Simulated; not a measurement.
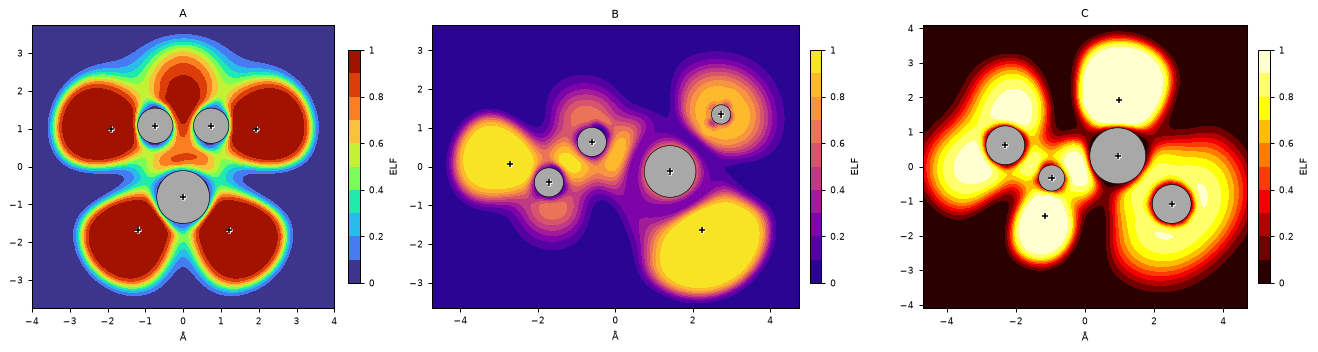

The electron localisation function of 3 systems, each on a plane through atoms (crosses mark nuclei in the plane; grey discs cover the cores).

Computed with an electronic-structure code, isolated molecule in a Gaussian basis; Kohn-Sham density functional theory, functional PBE0.

System 1: C₂H₆FIn (SMILES C[CH2][InH][F]), the plane of atoms C2, C1 and H7. Geometry: PBE0-D3(BJ)/def2-SVP; core potentials replace the inner electrons of In.

```xyz
10

C     0.6699    0.7623   -1.4420
C     0.3596    0.7156    0.0477
F    -1.3469   -0.7274    2.6282
In   -1.1351   -0.7172    0.6611
H    -2.2097   -1.8645   -0.0435
H     1.0503   -0.2004   -1.8184
H     1.4384    1.5206   -1.6684
H     1.2558    0.4783    0.6441
H     0.0002    1.6898    0.4187
H    -0.2166    1.0158   -2.0444
```

System 2: CH₂AlS₂ (SMILES S=[CH][AlH][S-]) (charge −1), the molecular plane. Geometry: PBE0-D3(BJ)/def2-SVPD.

```yaml
atoms:
  - { symbol: C, position_ang: [-0.3948, -1.0346, 2.5639] }
  - { symbol: Al, position_ang: [-1.4328, 0.6847, 2.7675] }
  - { symbol: S, position_ang: [-0.4965, -2.0851, 1.3083] }
  - { symbol: S, position_ang: [-1.1401, 1.8789, 4.4612] }
  - { symbol: H, position_ang: [0.3171, -1.3177, 3.3614] }
  - { symbol: H, position_ang: [-2.3992, 0.8870, 1.4985] }
```

System 3: B₂H₄Si (SMILES B1B[SiH2]1), the molecular plane. Geometry: PBE0-D4/def2-TZVP.

```xyz
7

B     0.4342    0.9616    0.3574
B    -0.7413    0.5955   -0.4620
Si    0.0842   -1.0330    0.4155
H    -1.6661    0.2255   -1.0944
H     1.3796    1.1740    1.0305
H    -0.7656   -2.1601   -0.0400
H     1.1517   -1.5621    1.2989
```

**Which map belongs to which system?**

Panel A is system 3, B₂H₄Si: the plane holds B, Si and H. B–B (1.48 Å): the ELF peaks at about 0.90 between the atoms (a covalent bond). Panel B is system 1, C₂H₆FIn: the plane holds C, F, In and H. C–C (1.52 Å): the ELF peaks at about 0.95 between the atoms, as expected for localised, covalent bonding. Panel C is system 2, CH₂AlS₂: the plane holds C, Al, S and H. C–S (1.64 Å): the ELF peaks at about 0.90 between the atoms (localised, covalent bonding).

Time and hardware: 3 timed runs behind this (inputs of 6 to 10 atoms) needed 2.7 to 8.1 s of wall time each, on 2 threads of Arm Neoverse V1. Launch command: `dft run input.yaml --threads 2 --pin off --max-ram 4350MiB --events-out events.jsonl --progress --plain --runs-dir runs`. The hosts were shared, so the times are rough. The program was a development build.
